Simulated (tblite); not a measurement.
**C$_{7}$H$_{8}$F (charge +1): geometry relaxation**

C$_{7}$H$_{8}$F, charge +1, computed with GFN2-xTB geometry optimisation, gas phase (tblite 0.8.0).

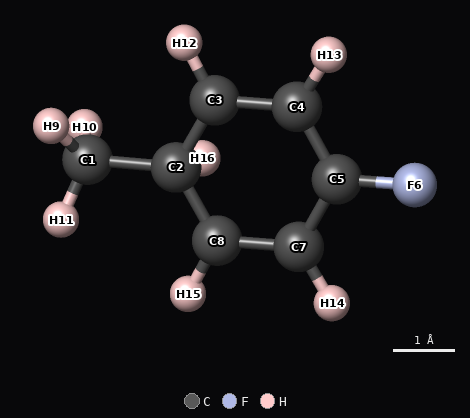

Fig. 1: The structure as given in the input (ball-and-stick view, seen at a tilt; atoms are numbered from 1 in the order of the input).

Input:
```
{"job": {"kind": "relax", "xc": "GFN2-xTB", "basis": "xTB"}, "charge": 1, "multiplicity": 1}
C      2.241700    -0.250000    -0.139800
C      0.725800    -0.066200    -0.059200
C     -0.086100    -1.193000     0.120800
C     -1.488900    -1.031900     0.170600
C     -2.042500     0.222000     0.123000
F     -3.373800     0.367000     0.181700
C     -1.239900     1.356100    -0.052700
C      0.153600     1.198500    -0.108500
H      2.607400    -0.975500     0.603500
H      2.510100    -0.618000    -1.125000
H      2.743200     0.703800     0.022900
H      0.325600    -2.192100     0.184300
H     -2.155200    -1.906700     0.330500
H     -1.699000     2.333700    -0.107400
H      0.767100     2.090600    -0.229300
H      0.532800    -0.020100    -1.055300
```

The first line tells a small driver script what to run in tblite; the rest is the geometry in Å.

Command:
```bash
OMP_NUM_THREADS=1 python <driver script> task.json out
```

Log:
```
step      E/eV     max force
  0    -633.24456    4.477
  1    -633.64147    1.930
  2    -633.72633    1.236
  3    -633.78737    0.807
  4    -633.84935    0.620
  5    -633.87991    0.440
  6    -633.90372    0.412
  7    -633.92821    0.402
  8    -633.95516    0.454
  9    -633.98071    0.385
 10    -633.99990    0.292
 11    -634.01465    0.325
 12    -634.02889    0.286
 13    -634.04335    0.281
 14    -634.05338    0.281
 15    -634.05922    0.203
 16    -634.06371    0.173
 17    -634.06862    0.200
 18    -634.07442    0.172
 19    -634.07997    0.174
 20    -634.08448    0.145
 21    -634.08884    0.170
 22    -634.09468    0.205
 23    -634.10243    0.252
 24    -634.11081    0.306
 25    -634.11844    0.282
 26    -634.12564    0.237
 27    -634.13398    0.258
 28    -634.14272    0.224
 29    -634.14929    0.165
 30    -634.15371    0.179
 31    -634.15724    0.169
 32    -634.16048    0.215
 33    -634.16452    0.157
 34    -634.17225    0.185
 35    -634.17750    0.215
 36    -634.18376    0.202
 37    -634.18720    0.140
 38    -634.18888    0.130
 39    -634.19007    0.093
 40    -634.19133    0.087
 41    -634.19367    0.088
 42    -634.19570    0.092
 43    -634.19792    0.104
 44    -634.19973    0.115
 45    -634.20174    0.130
 46    -634.20375    0.116
 47    -634.20599    0.150
 48    -634.20848    0.144
 49    -634.21066    0.190
 50    -634.21280    0.111
 51    -634.21493    0.112
 52    -634.21831    0.132
 53    -634.22004    0.110
 54    -634.22231    0.095
 55    -634.22348    0.110
 56    -634.22420    0.099
 57    -634.22500    0.067
 58    -634.22575    0.065
 59    -634.22634    0.064
 60    -634.22701    0.088
 61    -634.22770    0.080
 62    -634.22835    0.068
 63    -634.22897    0.058
 64    -634.22962    0.070
 65    -634.23031    0.084
 66    -634.23108    0.092
 67    -634.23197    0.073
 68    -634.23297    0.075
 69    -634.23389    0.073
 70    -634.23458    0.065
 71    -634.23512    0.053
 72    -634.23564    0.043
 73    -634.23607    0.040
 74    -634.23636    0.039
 75    -634.23657    0.039
 76    -634.23673    0.029
 77    -634.23685    0.019
 78    -634.23690    0.015
 79    -634.23694    0.014
 80    -634.23697    0.014
 81    -634.23701    0.017
 82    -634.23704    0.017
 83    -634.23707    0.016
 84    -634.23708    0.014
 85    -634.23710    0.011
 86    -634.23711    0.009
```

Trajectory as extended XYZ (Å, eV, eV/Å), 7 of the 87 frames kept, from step=0 to step=86:
```
16
Properties=species:S:1:pos:R:3:forces:R:3 step=0 energy=-633.24456
C     2.2417   -0.2500   -0.1398    0.2320  -0.0190   0.7930
C     0.7258   -0.0662   -0.0592    3.0870  -1.4100   2.3590
C    -0.0861   -1.1930    0.1208   -2.9040  -1.2930   0.6800
C    -1.4889   -1.0319    0.1706    1.0450  -1.9780   0.5160
C    -2.0425    0.2220    0.1230   -0.8960   1.1550  -0.2540
F    -3.3738    0.3670    0.1817    1.0930  -0.1140  -0.0020
C    -1.2399    1.3561   -0.0527    0.6920  -0.0090   0.1820
C     0.1536    1.1985   -0.1085   -2.3100   2.9800   0.4900
H     2.6074   -0.9755    0.6035   -0.1670   0.3490  -0.2670
H     2.5101   -0.6180   -1.1250    0.1890  -0.0730   0.0080
H     2.7432    0.7038    0.0229    0.0470  -0.1640   0.0180
H     0.3256   -2.1921    0.1843    0.0330   0.1140   0.0450
H    -2.1552   -1.9067    0.3305    0.5880   0.6680  -0.2150
H    -1.6990    2.3337   -0.1074    0.0490  -0.0560   0.0160
H     0.7671    2.0906   -0.2293   -0.0890  -0.2200   0.0560
H     0.5328   -0.0201   -1.0553   -0.6890   0.0710  -4.4230
16
Properties=species:S:1:pos:R:3:forces:R:3 step=14 energy=-634.05338
C     2.2437   -0.2493   -0.1403   -0.1270   0.0300   0.0960
C     0.7226   -0.0853   -0.3186    0.1340   0.0290   0.0180
C    -0.1384   -1.2060    0.0747    0.0870  -0.0010  -0.1550
C    -1.4854   -1.0492    0.2172    0.0920  -0.0890   0.0540
C    -2.0402    0.2334    0.1193   -0.0200  -0.0080   0.0520
F    -3.3355    0.3660    0.1961   -0.0370   0.0490   0.0320
C    -1.2376    1.3763    0.0085   -0.0170   0.0690  -0.0050
C     0.1142    1.2377   -0.1267    0.0380   0.0140  -0.1250
H     2.4360   -0.9217    0.6929    0.0910   0.0970  -0.0190
H     2.7242   -0.6661   -1.0305   -0.1630   0.0540   0.2220
H     2.7066    0.7146    0.0662   -0.0340  -0.1200   0.0020
H     0.3158   -2.1763    0.2079    0.0090  -0.0690  -0.0990
H    -2.1318   -1.8817    0.4376   -0.0800  -0.1000   0.0360
H    -1.7163    2.3418    0.0488    0.0230   0.0990   0.0590
H     0.7461    2.1150   -0.1657    0.0080  -0.0390  -0.0850
H     0.5979   -0.1312   -1.4273   -0.0040  -0.0160  -0.0820
16
Properties=species:S:1:pos:R:3:forces:R:3 step=29 energy=-634.14929
C     2.1824   -0.2244   -0.0247    0.0000   0.0750   0.0130
C     0.7058   -0.0987   -0.4671    0.0020  -0.0910  -0.0030
C    -0.1529   -1.2354   -0.1199   -0.0840  -0.0130   0.0350
C    -1.4605   -1.0654    0.2288   -0.0860   0.0300  -0.0930
C    -1.9997    0.2325    0.2610    0.0390   0.1190   0.0130
F    -3.2784    0.3890    0.4726    0.0840  -0.0720   0.1220
C    -1.2099    1.3782    0.0633    0.0790   0.0390  -0.0900
C     0.1037    1.2245   -0.2696    0.0180  -0.0520  -0.0930
H     2.2384   -0.7289    0.9329   -0.0190  -0.0230   0.0720
H     2.7989   -0.7649   -0.7351   -0.0940  -0.0890  -0.0280
H     2.6024    0.7669    0.0938    0.1020   0.0760  -0.0140
H     0.2713   -2.2300   -0.1776    0.0120   0.0590   0.0550
H    -2.1126   -1.8913    0.4712    0.0260  -0.0740  -0.0400
H    -1.6576    2.3560    0.1730   -0.0300  -0.0300  -0.0220
H     0.7366    2.0818   -0.4672   -0.1030  -0.0020   0.1220
H     0.7539   -0.1718   -1.5752    0.0540   0.0470  -0.0480
16
Properties=species:S:1:pos:R:3:forces:R:3 step=43 energy=-634.19792
C     2.1236   -0.2145    0.0541    0.0830   0.0220   0.0300
C     0.7006   -0.0945   -0.5569    0.0560   0.0230  -0.0060
C    -0.1677   -1.2372   -0.2615    0.0260   0.0430   0.0330
C    -1.4526   -1.0750    0.1613    0.0350   0.0110   0.0240
C    -1.9514    0.2280    0.3437   -0.0380  -0.0430   0.0110
F    -3.1542    0.3669    0.8316    0.0380   0.0400  -0.0820
C    -1.1996    1.3786    0.0430   -0.0300  -0.0780   0.0470
C     0.0908    1.2258   -0.3694   -0.0750  -0.0140  -0.0400
H     2.0563   -0.5228    1.0935   -0.0400  -0.0120  -0.0140
H     2.7370   -0.9272   -0.4898   -0.0760  -0.0450   0.0550
H     2.6170    0.7514    0.0248    0.0400   0.0240  -0.0670
H     0.2594   -2.2255   -0.3619   -0.0280  -0.0130  -0.0170
H    -2.0902   -1.9173    0.3924    0.0070   0.0320   0.0060
H    -1.6570    2.3501    0.1768    0.0520  -0.0410   0.0140
H     0.7019    2.0939   -0.5774   -0.0140  -0.0060   0.0220
H     0.9078   -0.1626   -1.6442   -0.0370   0.0560  -0.0170
16
Properties=species:S:1:pos:R:3:forces:R:3 step=57 energy=-634.22500
C     2.0928   -0.2155    0.0736   -0.0430  -0.0180   0.0230
C     0.7023   -0.0640   -0.6064    0.0170  -0.0340   0.0120
C    -0.1487   -1.2217   -0.3146   -0.0310   0.0110  -0.0060
C    -1.4195   -1.0878    0.1574    0.0270   0.0130  -0.0010
C    -1.9332    0.2064    0.3590    0.0040  -0.0020   0.0130
F    -3.1368    0.3359    0.8406   -0.0430  -0.0120   0.0020
C    -1.1937    1.3687    0.0768    0.0130  -0.0150   0.0010
C     0.0832    1.2440   -0.3795   -0.0090  -0.0020   0.0120
H     1.9481   -0.2965    1.1477    0.0590   0.0310  -0.0070
H     2.5879   -1.1115   -0.2849    0.0280  -0.0190   0.0040
H     2.7210    0.6425   -0.1370    0.0010   0.0390  -0.0360
H     0.2798   -2.2056   -0.4515   -0.0100   0.0170  -0.0090
H    -2.0316   -1.9454    0.4015   -0.0160   0.0550  -0.0240
H    -1.6444    2.3353    0.2476   -0.0420  -0.0070   0.0100
H     0.6745    2.1263   -0.5839    0.0170  -0.0160   0.0200
H     0.9402   -0.0931   -1.6862    0.0290  -0.0400  -0.0140
16
Properties=species:S:1:pos:R:3:forces:R:3 step=72 energy=-634.23564
C     2.1372   -0.2078    0.0422   -0.0210   0.0230  -0.0270
C     0.7076   -0.0714   -0.5463    0.0040  -0.0010   0.0110
C    -0.1538   -1.2254   -0.2703    0.0000  -0.0030  -0.0090
C    -1.4439   -1.0871    0.1467    0.0270  -0.0140  -0.0170
C    -1.9647    0.2051    0.3260    0.0040  -0.0020   0.0110
F    -3.1936    0.3351    0.7403   -0.0320  -0.0030   0.0090
C    -1.2069    1.3635    0.0880    0.0100   0.0000  -0.0080
C     0.0883    1.2364   -0.3150    0.0010   0.0120   0.0160
H     2.0783   -0.2029    1.1269    0.0190  -0.0170  -0.0050
H     2.5940   -1.1365   -0.2872   -0.0120   0.0080   0.0330
H     2.7644    0.6196   -0.2783   -0.0410  -0.0120  -0.0030
H     0.2708   -2.2096   -0.4117    0.0020  -0.0160   0.0340
H    -2.0777   -1.9365    0.3582    0.0160  -0.0110  -0.0200
H    -1.6679    2.3264    0.2496    0.0040   0.0340   0.0060
H     0.6932    2.1189   -0.4705    0.0270  -0.0060  -0.0070
H     0.8965   -0.1099   -1.6384   -0.0070   0.0080  -0.0240
16
Properties=species:S:1:pos:R:3:forces:R:3 step=86 energy=-634.23711
C     2.1438   -0.2062    0.0296    0.0050   0.0000  -0.0020
C     0.7074   -0.0730   -0.5310   -0.0010   0.0020  -0.0030
C    -0.1520   -1.2278   -0.2544    0.0010   0.0010   0.0020
C    -1.4490   -1.0875    0.1383   -0.0050   0.0040   0.0030
C    -1.9727    0.2052    0.3118   -0.0060   0.0040  -0.0050
F    -3.2094    0.3339    0.7048    0.0010  -0.0030   0.0020
C    -1.2092    1.3645    0.0924    0.0020   0.0020   0.0070
C     0.0907    1.2356   -0.2950    0.0020  -0.0020  -0.0050
H     2.1110   -0.1880    1.1154   -0.0010  -0.0010   0.0000
H     2.5928   -1.1410   -0.2920   -0.0030   0.0020   0.0030
H     2.7635    0.6155   -0.3158    0.0040   0.0010   0.0010
H     0.2775   -2.2134   -0.3705    0.0010   0.0000   0.0000
H    -2.0839   -1.9384    0.3392    0.0010  -0.0020  -0.0040
H    -1.6662    2.3300    0.2568    0.0010  -0.0050   0.0020
H     0.7049    2.1137   -0.4402   -0.0010   0.0020  -0.0020
H     0.8725   -0.1050   -1.6292   -0.0030  -0.0050   0.0040
```

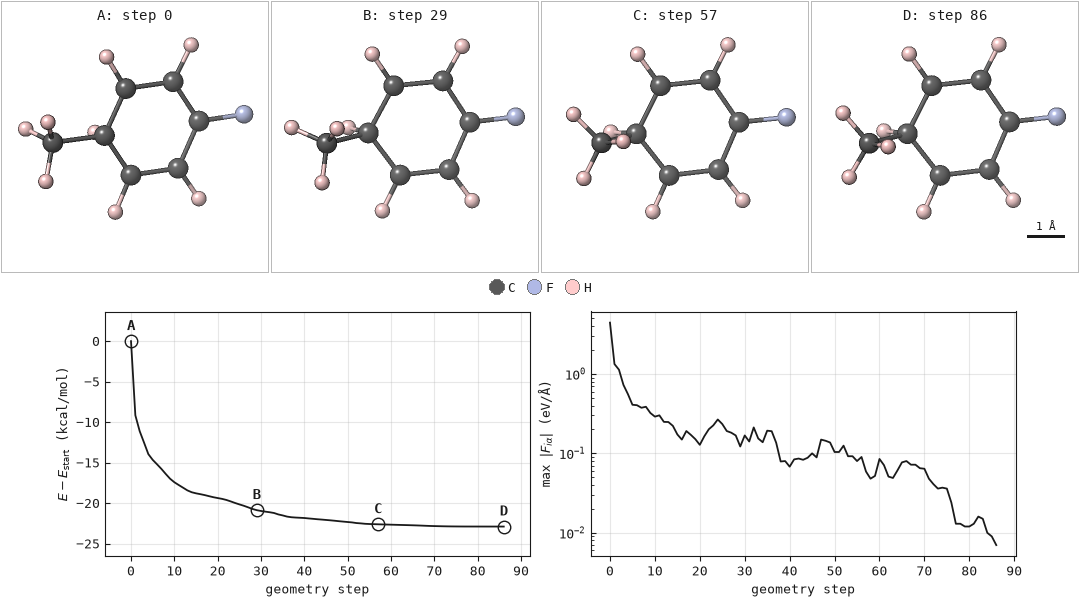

Fig. 2: Frames of the relaxation (ball-and-stick view, seen at a tilt) above the curves, on which the letters mark them (steps are counted from 0).

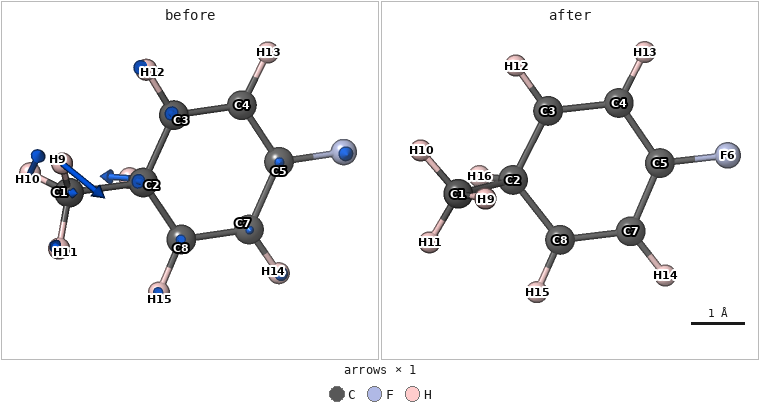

Fig. 3: Before (left) and after (right) the relaxation, at one scale (ball-and-stick view, seen at a tilt). The blue arrows give the displacements, at true length. The energy falls by 22.9 kcal/mol in 86 geometry steps. Largest force component: 4.4 eV/Å at the start, 0.007 eV/Å at the end. The atom that moves furthest after the best rigid fit is H9 (1.06 Å). By element the largest moves are H 1.06 Å, F 0.53 Å, C 0.47 Å. Among the contacts that change: C2–H16 1.016 → 1.111 Å, C2–C8 1.389 → 1.466 Å, C2–C3 1.400 → 1.466 Å, C3–C4 1.413 → 1.362 Å. Among the angles that change: C8–C2–H16 81.1° → 104.3°, C3–C2–H16 93.0° → 104.5°, C1–C2–C8 121.1° → 114.1°. (Atoms are counted from 1 in the order of the input.)

Key numbers:

- outcome: converged
- total energy: −634.2371 eV
- hardware: 1 CPU thread, shared host
- wall time: 0.65 s
- peak memory: 0.33 GiB

Hardware: one thread of Arm Neoverse V2. The machine was shared with other jobs.
